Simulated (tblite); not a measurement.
# C5H7Si (charge +1): frequency calculation

C5H7Si, charge +1, computed with GFN2-xTB harmonic vibrations, gas phase (tblite 0.8.0).

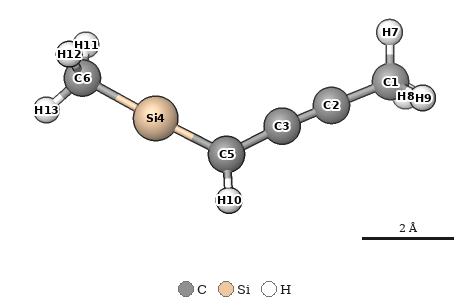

Fig. 1: The input geometry (ball-and-stick view, seen at a tilt; atoms are numbered from 1 in the order of the input). Bond lengths as drawn: C–C 1.21 to 1.44 Å, C–H 1.09 to 1.10 Å and C–Si 1.76 to 1.86 Å.

The input:
```
{"job": {"kind": "ir", "xc": "GFN2-xTB", "basis": "xTB"}, "charge": 1, "multiplicity": 1}
C      3.926588    -0.690661     0.148531
C      2.550782    -0.447682     0.478002
C      1.395446    -0.253940     0.768691
Si    -1.043024     1.109683     0.514013
C      0.049125    -0.111180     1.163640
C     -2.150175     2.394345    -0.260177
H      4.368428     0.197770    -0.300865
H      3.999202    -1.518297    -0.556910
H      4.481827    -0.948450     1.049446
H     -0.294188    -0.780760     1.950180
H     -1.846261     2.590452    -1.294108
H     -2.107132     3.338336     0.295853
H     -3.189306     2.049693    -0.273210
```

The first line tells a small driver script what to run in tblite; the rest is the geometry in Å.

Machine: 1 CPU thread, shared host.

Command:
```bash
OMP_NUM_THREADS=1 python <driver script> task.json out
```

Output:
```
mode    cm-1     km/mol
  1       7.8      0.31
  2      24.7      0.04
  3      59.3      8.54
  4      70.0      2.19
  5     192.7     11.32
  6     208.4      8.19
  7     283.3      3.34
  8     325.4      1.34
  9     372.6      6.39
 10     391.4      3.48
 11     685.0      6.52
 12     799.4     86.52
 13     820.6     45.49
 14     832.6     41.28
 15    1000.6     12.96
 16    1007.0     19.39
 17    1046.5     14.16
 18    1143.6     18.20
 19    1303.1      8.19
 20    1316.3     43.98
 21    1361.1     21.49
 22    1361.3     20.80
 23    1382.7     21.85
 24    1419.6     15.42
 25    1422.2     19.44
 26    2316.5    521.37
 27    2945.7     46.01
 28    2954.1     19.54
 29    2961.1     41.05
 30    2965.8     33.25
 31    3007.2      2.22
 32    3016.1      3.77
 33    3019.3      0.79
ZPE 251.354  H(298)-E 278.480  G(298)-E 160.641 kJ/mol  S 395.23 J/(mol K)
```

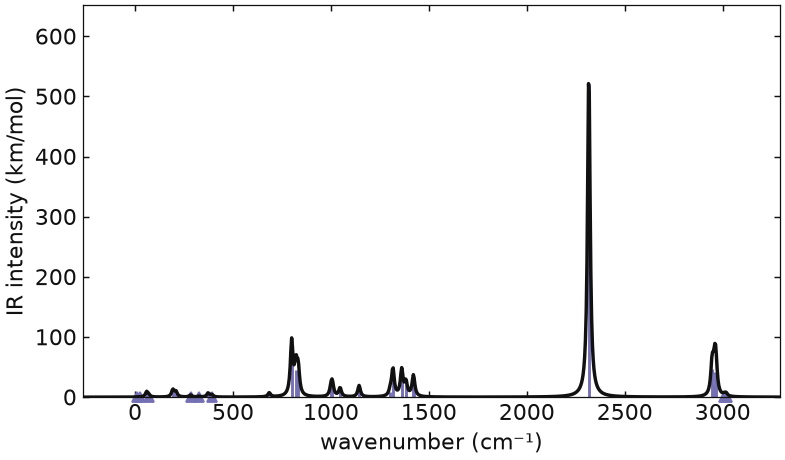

Fig. 2: Harmonic infrared spectrum, unscaled: sticks (degenerate modes added up, dark ones marked on the axis) with a Lorentzian envelope of 16 cm⁻¹ full width, scaled to the tallest stick. 33 modes from 8 to 3019 cm⁻¹, none imaginary. The strongest line is at 2316 cm⁻¹ (521 km/mol).

Summary:

| quantity | value |
| --- | --- |
| outcome | converged |
| total energy | −420.3204 eV |
| zero-point energy | 60.0750 kcal/mol |
| wall time | 0.68 s |
| peak memory | 0.43 GiB |

Hardware used: one thread of Intel Xeon Platinum 8259CL. The machine was shared with other jobs.
